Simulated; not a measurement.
# Magnetoresistance across the layers: Cu(100) / 2 Ni(100) / 1 Cu(100) / 2 Ni(100) / Cu(100), part 2 of 3

Wanted: ballistic GMR of Cu(100) / 2 Ni(100) / 1 Cu(100) / 2 Ni(100) / Cu(100) and its neighbours in thickness.

unnamed code; plane-wave DFT, PBE, PAW files, collinear spin; ballistic transport by layer matching (Landauer), zero bias; PAW set soft_1.

So far, lead conductance per cell (G₀): step 2 (parallel, 1-layer spacer) 0.913. Also absolute magnetization (μB): step 2 2.14.

## (3) Antiparallel, 1-layer spacer, alignment antiparallel

The second film's moments are reversed.

Contents of input.yaml:

```yaml
crystal:
  lattice:
    - [2.5561627297, 0.0, 0.0]
    - [0.0, 2.5561627297, 0.0]
    - [0.0, 0.0, 28.3875372907]
  atoms:
    - { symbol: Cu, position: [0.0, 0.0, 0.0318358014] }
    - { symbol: Cu, position: [0.5, 0.5, 0.0955074043] }
    - { symbol: Cu, position: [0.0, 0.0, 0.1591790071] }
    - { symbol: Cu, position: [0.5, 0.5, 0.2228506099] }
    - { symbol: Cu, position: [0.0, 0.0, 0.2865222128] }
    - { symbol: Ni, position: [0.5, 0.5, 0.3478506099], spin: 1.0 }
    - { symbol: Ni, position: [0.0, 0.0, 0.4068358014], spin: 1.0 }
    - { symbol: Cu, position: [0.5, 0.5, 0.4681641986] }
    - { symbol: Ni, position: [0.0, 0.0, 0.5294925957], spin: -1.0 }
    - { symbol: Ni, position: [0.5, 0.5, 0.5884777872], spin: -1.0 }
    - { symbol: Cu, position: [0.0, 0.0, 0.6498061844] }
    - { symbol: Cu, position: [0.5, 0.5, 0.7134777872] }
    - { symbol: Cu, position: [0.0, 0.0, 0.7771493901] }
    - { symbol: Cu, position: [0.5, 0.5, 0.8408209929] }
    - { symbol: Cu, position: [0.0, 0.0, 0.9044925957] }
    - { symbol: Cu, position: [0.5, 0.5, 0.9681641986] }
magnetization:
  spin_polarized: true
kpoints:
  mp_grid: { grid: [16, 16, 1] }
hamiltonian:
  xc: pbe
  pseudopotentials: { kind: paw, paw: { folder: soft_1 } }
scf:
  occupations: { method: fermi_dirac, width: 0.05 }
output:
  transmission:
    leads: [[0, 1]]
    kmesh: [24, 24]
    e_range: [-0.27, 0.27]
    de: 0.036
  write_potential: true
  write_density: true
  volumetric_format: npy
  elf: true
```

Launch:

```
$ dft run input.yaml --threads 8 --pin off --max-ram 15360MiB --backend cpu --events-out ev --progress --plain --runs-dir out
```

Numbers of over 12 decimals in the logs are rounded to 6 here.

Log:

```text
[...]
Crystal: 16 atoms, lattice volume = 185.483 Å³
Basis set: ecut = 420 eV, 3643 PW (Γ)
Bands: 183, of which v1, the nominal top of the filled ones, is band 150 counted from 1 (149 counted from 0)
Symmetry: 8 space group operations
[...]
k-points: 45 of 256
[...]
Starting moments: Σ|m| = 4 μB on 4 of 16 sites
Starting magnetic order: antiferromagnet; an inversion exchanges its spin sublattices: spin-degenerate at every k-point
[...]
SCF iter   1: F=—  HF=-102868.637492 eV  |F-HF|=—  |Δ(HF+E_count)|=         —  Δρ=1.72e-1 (↑1.72e-1 ↓1.72e-1)  dr2=5.15e2  dr2_m=6.51e0  M=0.000 μB ∫|m|=0.501 μB  β_m=0.30  ethr=3.10e-3  ⟨swp⟩=4.5  Hψ=50042  notcnv=0  defer=355
[...]
SCF iter  25: F=-102860.951343 eV  HF=-102860.951343 eV  |F-HF|=1.08e-8  |Δ(HF+E_count)|=   2.76e-9  Δρ=9.50e-7 (↑9.50e-7 ↓8.93e-7)  dr2=1.14e-8  dr2_m=3.34e-10  M=-0.000 μB ∫|m|=2.167 μB  ethr=1.75e-11  ⟨swp⟩=1.0  Hψ=33303  notcnv=0
SCF 1 converged in 25 iterations: F = -102860.951343 eV  dr2 = 1.14e-8
[...]
transmission: 811 of 8008 steps passed
transmission: 1603 of 8008 steps passed
[...]
transmission: 8008 of 8008 steps passed
SCF converged after 25 iterations
Magnetization: -0.0000 μB (150.0000 up, 150.0000 down)
Absolute magnetization: 2.1724 μB (∫|ρ↑−ρ↓|, with the PAW one-centre terms)
[...]
Per-site moments (μB) at R_I (Å): [(-5.218772340733229e-5, 1.054417), (-0.000255276, 1.054417), (-0.000180182, 1.054417), (-0.00386062, 1.054417), (0.0013699, 1.035197), (0.474335, 1.016354), (0.508273, 1.016354), (-1.1723542762446782e-7, 1.035197), (-0.508276, 1.016354), (-0.474338, 1.016354), (-0.00137001, 1.035197), (0.00386061, 1.054417), (0.000180178, 1.054417), (0.000255274, 1.054417), (5.218540946984451e-5, 1.054417), (-1.8091899206617398e-9, 1.054417)]
Free energy (F): -102860.951343 eV
[...]
Internal energy: -102860.846593 eV  (E = F + TS)
E sigma→0 (E₀):  -102860.898968 eV
Entropy (-TS):   -0.104750 eV (-6.547 meV/atom)
Fermi energy:    16.629732 eV
[...]
--- Band table (eV; the first three rows and the last of 90) ---
  k-point 0 ↑: bands = [... 146 lower, 15.6996, 15.7354, 15.9718, 16.0574, 16.0574, 16.1252, 16.1464, 16.1711, ... 29 higher]
  k-point 1 ↑: bands = [... 146 lower, 15.6790, 15.7352, 15.9316, 16.0454, 16.1217, 16.1490, 16.2390, 16.2815, ... 29 higher]
  k-point 2 ↑: bands = [... 146 lower, 15.6289, 15.8423, 15.9726, 15.9776, 16.0391, 16.1076, 16.1299, 16.5592, ... 29 higher]
  k-point 44 ↓: bands = [... 146 lower, 18.7374, 18.7374, 18.8041, 18.8041, 19.9732, 19.9732, 20.0043, 20.0043, ... 29 higher]
--- Transmission ---
  basis      : 61 plane waves across, 44 finite elements along
  points     : 91, standing for a mesh of 24 x 24
[...]
filled         : 13.9 meV under the level at which it is neutral
    channels       : 9.114583e-1 up, 9.114583e-1 down
[...]
slowest decay  : 0.0854 /Å at (0.4583, 0.3750)
  junction   : crystal 0 to crystal 0, -0.70 to 25.88 Å
    transmission   : 5.073841e-1 up, 5.074702e-1 down
[...]
resistance     : 6.2521e-4 Ω µm² beyond half of each lead's own
```

It took 4.7 min on 8 threads of Intel Xeon at 2.70GHz, shared host; peak memory 3.1 GiB.

This step gave:

```
free energy                                                                : -102860.9513 eV
energy at zero smearing                                                    : -102860.8990 eV
absolute magnetization                                                     : 2.172 μB
estimated errors of the lead's conductance                                 : 0, 4.6, 0.2 % (band edges, k-mesh, distance from neutral)
lead conductance per cell                                                  : 0.9123 G₀
conductance of the junction                                                : 6.45e14 S/m²
junction conductance per cell                                              : 0.5442 G₀
estimated errors of the junction's conductance                             : 0.8, 0, 5.5, 1.3, 0.2 % (energy step, band edges, k-mesh, leads' steps, distance from neutral)
area resistance that the stack adds (contact term taken off, spin by spin) : 0.6252 fΩ m²
```

Per spin. The transmission, zone mean, T up = T down by energy, zero at the Fermi level:

```csv
energy (eV),"transmission, zone mean, T up = T down"
-0.270,0.498
-0.234,0.493
-0.198,0.493
-0.162,0.520
-0.126,0.561
-0.090,0.580
-0.054,0.588
-0.018,0.550
0.018,0.507
0.054,0.551
0.090,0.586
0.126,0.637
0.162,0.664
0.198,0.661
0.234,0.690
0.270,0.699
```

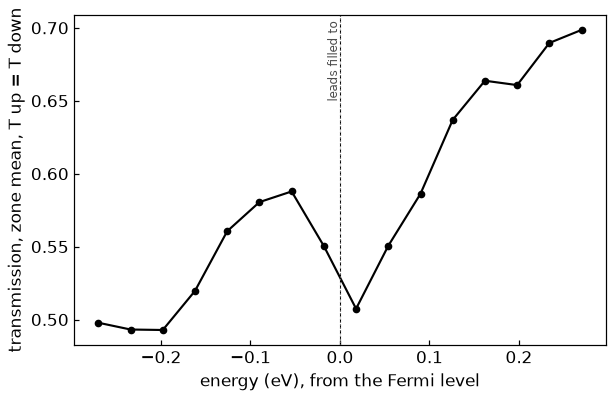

Transmission, zone mean, T up = T down against energy.

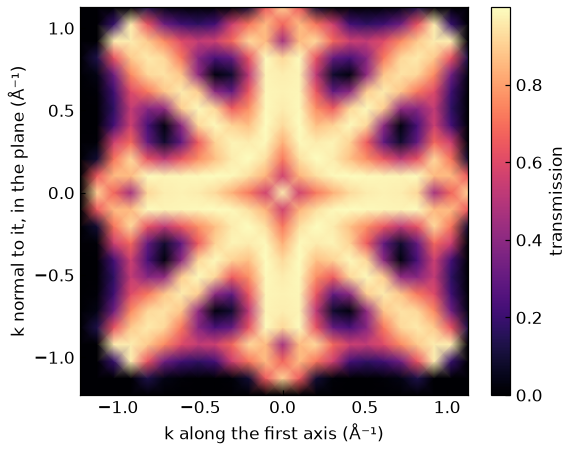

Transmission over k1 and k2. At -0.0180 eV from the Fermi level (the log's summary may quote the solved energy on the other side of it), spin up.

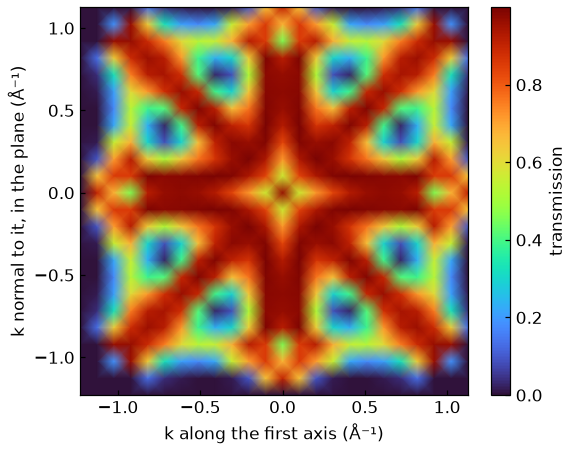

Transmission over k1 and k2. At -0.0180 eV from the Fermi level (the log's summary may quote the solved energy on the other side of it), spin down.

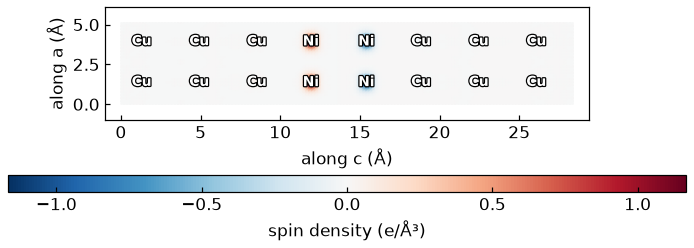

Spin density in the ca plane at fractional y = 0.000, with atoms of Cu and Ni within 0.2 Å of it. The map starts off the cell's origin, so that atoms lie inside it.

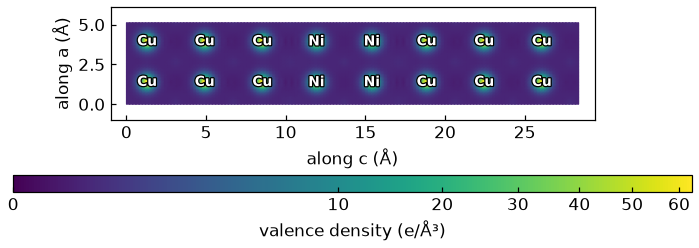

Valence density in the ca plane at fractional y = 0.000, with atoms of Cu and Ni within 0.2 Å of it. It is the smooth field of the valence electrons, not physical close to the nuclei. The map starts off the cell's origin, so that atoms lie inside it. The colour scale is stretched toward low values.

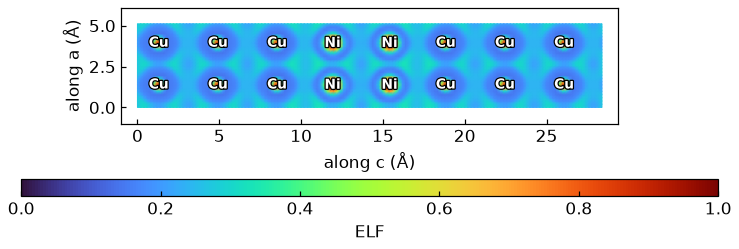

ELF in the ca plane at fractional y = 0.000, with atoms of Cu and Ni within 0.2 Å of it. It is the smooth field of the valence electrons, not physical close to the nuclei. The map starts off the cell's origin, so that atoms lie inside it.

The conductance of the junction is 6.5e14 S/m², 17 % under the 7.7e14 S/m² of the last finished run.

## (4) Magnetoresistance, 1-layer spacer

This step: plane-wave DFT, PBE, PAW files, collinear spin; ballistic transport by layer matching (Landauer), zero bias; (parallel - antiparallel) / antiparallel conductance; PAW set soft_1.

Numbers from this step:

```yaml
parallel: 7.74e14
antiparallel: 6.45e14
magnetoresistance: 19.89 %
```

Parallel films pass 0.774 and antiparallel ones 0.645×10¹⁵ S/m², a magnetoresistance of 20 %: one spin passes both films easily only when they are parallel.

## (5) Coupling energy, 1-layer spacer

This step: plane-wave DFT, PBE, PAW files, collinear spin; ballistic transport by layer matching (Landauer), zero bias; (E parallel - E antiparallel) / 2A, printed in mJ/m^2; PAW set soft_1.

Numbers from this step:

```
E parallel less E antiparallel : -0.007003 eV
coupling of the two films      : -8.587 mJ/m²
```

The parallel state lies lower, by 7.0 meV per cell.

## (6) Parallel, 2-layer spacer, spacer layers 2

The spacer grows to 2 layers, parallel moments first.

This step: plane-wave DFT, PBE, PAW files, collinear spin; ballistic transport by layer matching (Landauer), zero bias; PAW set soft_1.

System of this step: Cu(100) / 2 Ni(100) / 2 Cu(100) / 2 Ni(100) / Cu(100). The cell holds 16 atoms: 12 Cu and 4 Ni. Cell: a = 2.556 Å, b = 2.556 Å, c = 28.388 Å, α = 90.0°, β = 90.0°, γ = 90.0°. It derives from Cu and Ni. Regions: lead, 10 atoms (10 Cu); films, 6 atoms (4 Ni and 2 Cu). The structure is stacked along c, and the current runs across the ab planes.

Edit input.yaml of step 3 so:

```diff
@@ -14,5 +14,5 @@
     - { symbol: Cu, position: [0.5, 0.5, 0.4681641986] }
-    - { symbol: Ni, position: [0.0, 0.0, 0.5294925957], spin: -1.0 }
-    - { symbol: Ni, position: [0.5, 0.5, 0.5884777872], spin: -1.0 }
-    - { symbol: Cu, position: [0.0, 0.0, 0.6498061844] }
+    - { symbol: Cu, position: [0.0, 0.0, 0.5318358014] }
+    - { symbol: Ni, position: [0.5, 0.5, 0.5931641986], spin: 1.0 }
+    - { symbol: Ni, position: [0.0, 0.0, 0.6521493901], spin: 1.0 }
     - { symbol: Cu, position: [0.5, 0.5, 0.7134777872] }
@@ -40,2 +40 @@
   volumetric_format: npy
-  elf: true
```

Log:

```text
[...]
Crystal: 16 atoms, lattice volume = 185.483 Å³
Basis set: ecut = 420 eV, 3643 PW (Γ)
Bands: 183, of which v1, the nominal top of the filled ones, is band 150 counted from 1 (149 counted from 0)
Symmetry: 16 space group operations
[...]
k-points: 45 of 256
[...]
Starting moments: Σ|m| = 4 μB on 4 of 16 sites
[...]
points     : 91, standing for a mesh of 24 x 24
[...]
filled         : 7.7 meV under the level at which it is neutral
    channels       : 9.114583e-1 up, 9.114583e-1 down
[...]
slowest decay  : 0.0815 /Å at (0.4583, 0.3750)
  junction   : crystal 0 to crystal 0, 0.70 to 27.28 Å
    transmission   : 7.680678e-1 up, 4.955132e-1 down
[...]
resistance     : 2.9654e-4 Ω µm² beyond half of each lead's own
[key lines of the parts left out:]
SCF converged after 24 iterations
Magnetization: 1.6476 μB (150.8238 up, 149.1762 down)
Free energy (F): -102860.985042 eV
Fermi energy:    16.626878 eV
```

It took 3.5 min on 8 threads; peak memory 3.1 GiB; 23 min of CPU time.

Numbers from this step:

| Quantity | Value |
| --- | --- |
| free energy | -102860.9850 eV |
| energy at zero smearing | -102860.9340 eV |
| magnetization | 1.648 μB |
| absolute magnetization | 1.995 μB |
| step of the lead's potential | 4.5 meV |
| estimated errors of the lead's conductance | 0, 4.5, 0.1 % (band edges, k-mesh, distance from neutral) |
| lead conductance per cell | 0.9129 G₀ |
| conductance of the junction | 7.43e14 S/m² |
| junction conductance per cell | 0.6263 G₀ |
| estimated errors of the junction's conductance | 0.1, 0, 4.1, 2.7, 0.4 % (energy step, band edges, k-mesh, leads' steps, distance from neutral) |
| area resistance that the stack adds (contact term taken off, spin by spin) | 0.2965 fΩ m² |

Per spin. The transmission, zone mean by energy, zero at the Fermi level:

```
energy (eV)   T up  T down
     -0.270  0.678   0.407
     -0.234  0.684   0.450
     -0.198  0.697   0.462
     -0.162  0.703   0.501
     -0.126  0.737   0.498
     -0.090  0.743   0.500
     -0.054  0.752   0.465
     -0.018  0.762   0.467
      0.018  0.768   0.496
      0.054  0.770   0.509
      0.090  0.777   0.569
      0.126  0.765   0.616
      0.162  0.772   0.647
      0.198  0.774   0.658
      0.234  0.779   0.669
      0.270  0.800   0.676
```

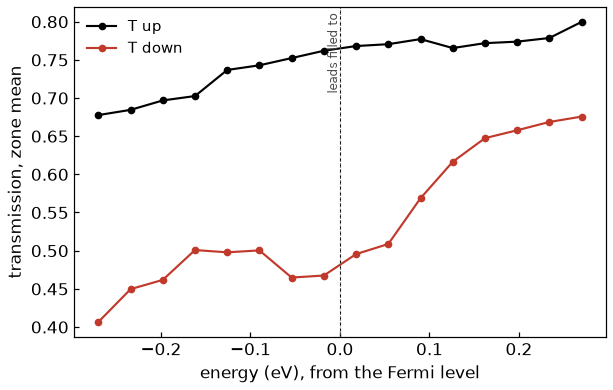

Transmission, zone mean, plotted against energy.

The conductance of the junction is 7.4e14 S/m², 15 % over the 6.5e14 S/m² of the last finished run.

## (7) Antiparallel, 2-layer spacer, spacer layers 2, alignment antiparallel

The second film's moments are reversed.

Edit input.yaml of step 6 so:

```diff
@@ -15,4 +15,4 @@
     - { symbol: Cu, position: [0.0, 0.0, 0.5318358014] }
-    - { symbol: Ni, position: [0.5, 0.5, 0.5931641986], spin: 1.0 }
-    - { symbol: Ni, position: [0.0, 0.0, 0.6521493901], spin: 1.0 }
+    - { symbol: Ni, position: [0.5, 0.5, 0.5931641986], spin: -1.0 }
+    - { symbol: Ni, position: [0.0, 0.0, 0.6521493901], spin: -1.0 }
     - { symbol: Cu, position: [0.5, 0.5, 0.7134777872] }
```

Log:

```text
[...]
Crystal: 16 atoms, lattice volume = 185.483 Å³
Basis set: ecut = 420 eV, 3643 PW (Γ)
Bands: 183, of which v1, the nominal top of the filled ones, is band 150 counted from 1 (149 counted from 0)
Symmetry: 8 space group operations
[...]
k-points: 45 of 256
[...]
Starting moments: Σ|m| = 4 μB on 4 of 16 sites
[...]
points     : 91, standing for a mesh of 24 x 24
[...]
filled         : 7.3 meV under the level at which it is neutral
    channels       : 9.114583e-1 up, 9.114583e-1 down
[...]
slowest decay  : 0.0817 /Å at (0.4583, 0.3750)
  junction   : crystal 0 to crystal 0, 0.70 to 27.28 Å
    transmission   : 5.634724e-1 up, 5.634757e-1 down
[...]
resistance     : 6.2762e-4 Ω µm² beyond half of each lead's own
[key lines of the parts left out:]
SCF converged after 29 iterations
Magnetization: -0.0000 μB (150.0000 up, 150.0000 down)
Free energy (F): -102860.982032 eV
Fermi energy:    16.625705 eV
```

Elapsed: 4.9 min, on 8 threads; peak memory 3.2 GiB; 33 min of CPU time.

Numbers from this step:

```
free energy                                                                : -102860.9820 eV
energy at zero smearing                                                    : -102860.9287 eV
absolute magnetization                                                     : 1.924 μB
step of the lead's potential                                               : 4.2 meV
lead conductance per cell                                                  : 0.9130 G₀
conductance of the junction                                                : 6.45e14 S/m²
junction conductance per cell                                              : 0.5436 G₀
estimated errors of the junction's conductance                             : 0.3, 0, 5.7, 4.2, 0.6 % (energy step, band edges, k-mesh, leads' steps, distance from neutral)
area resistance that the stack adds (contact term taken off, spin by spin) : 0.6276 fΩ m²
```

Per spin. Transmission, zone mean, T up = T down against energy, zero at the Fermi level:

```csv
energy (eV),"transmission, zone mean, T up = T down"
-0.270,0.464
-0.234,0.468
-0.198,0.476
-0.162,0.520
-0.126,0.542
-0.090,0.562
-0.054,0.547
-0.018,0.507
0.018,0.563
0.054,0.567
0.090,0.615
0.126,0.652
0.162,0.666
0.198,0.679
0.234,0.690
0.270,0.703
```

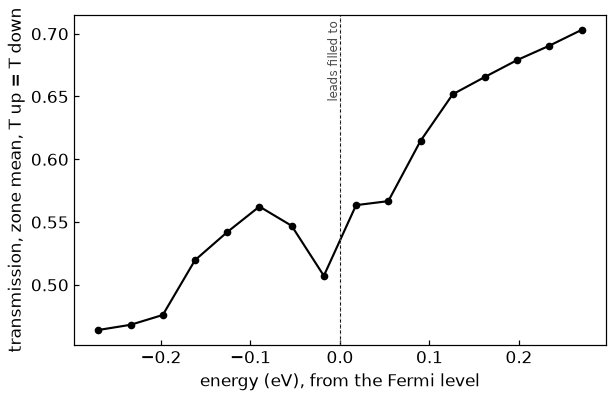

Transmission, zone mean, T up = T down against energy.

The conductance of the junction is 6.4e14 S/m², 13 % under the 7.4e14 S/m² of the last finished run.

## (8) Magnetoresistance, 2-layer spacer

This step: plane-wave DFT, PBE, PAW files, collinear spin; ballistic transport by layer matching (Landauer), zero bias; (parallel - antiparallel) / antiparallel conductance; PAW set soft_1.

This step gave:

```yaml
parallel: 7.43e14
magnetoresistance: 15.22 %
```

Parallel films pass 0.743 and antiparallel ones 0.645×10¹⁵ S/m², a magnetoresistance of 15 %: one spin passes both films easily only when they are parallel.

## (9) Coupling energy, 2-layer spacer

This step: plane-wave DFT, PBE, PAW files, collinear spin; ballistic transport by layer matching (Landauer), zero bias; (E parallel - E antiparallel) / 2A, printed in mJ/m^2; PAW set soft_1.

This step gave:

- E parallel less E antiparallel: -0.005302 eV
- coupling of the two films: -6.500 mJ/m²

The parallel state lies lower, by 5.3 meV per cell.

(Part 2 of 3 ends here.)

[Logs are printed without paths, hosts, clocks, repeated set-up lines and the standing remarks that a program may print on its own settings, such as how far it seeks lower states.]

[Hosts, paths, dates, database ids (printed as entryN), source tags and the programs' standing remarks are cut or masked in the printed files.]
